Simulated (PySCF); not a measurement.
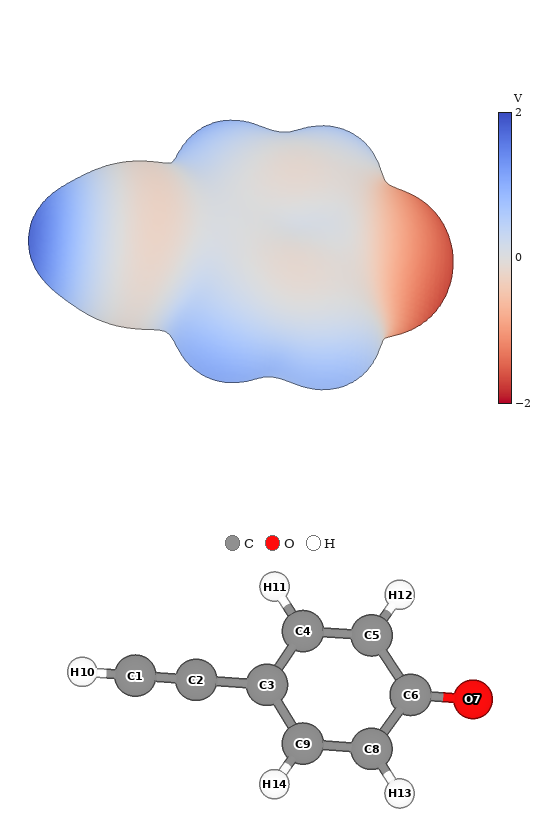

Figure. C₈H₅O (SMILES C#Cc1ccc([O])cc1) (doublet). The electrostatic potential painted on the density surface at 0.001 e/bohr³, seen at a tilt; the colour scale runs from red (negative) to blue (positive). The bare structure is drawn below in the same view.

Geometry: GFN2-xTB.

Level of theory: PySCF, UKS B3LYP, pcH-1 on C H O, non-relativistic, mean-field spin-orbit, GIAO.

```xyz
14

C     3.3198   -0.0097   -0.4227
C     2.1242   -0.0051   -0.2680
C     0.7348   -0.0016   -0.0923
C     0.0623    1.1978    0.2323
C    -1.2861    1.2114    0.4026
C    -2.0868    0.0054    0.2616
O    -3.3106    0.0075    0.4190
C    -1.3516   -1.2039   -0.0744
C    -0.0026   -1.1975   -0.2401
H     4.3609   -0.0125   -0.5572
H     0.6449    2.1019    0.3410
H    -1.8128    2.1206    0.6502
H    -1.9277   -2.1100   -0.1860
H     0.5306   -2.1047   -0.4881
```

**Where is the surface potential most negative and most positive?**

The most negative region (about −1.6 V, or −37 kcal/mol for a unit charge) lies over O7, the most positive (about +1.6 V, or +37 kcal/mol for a unit charge) over H10. O7 is a likely acceptor of a hydrogen bond.

Run time: the PySCF run behind this (14 atoms in its input) took 91 s on one thread of Intel Xeon Platinum 8259CL, with a peak memory of 1 GiB. The host was shared with other jobs.
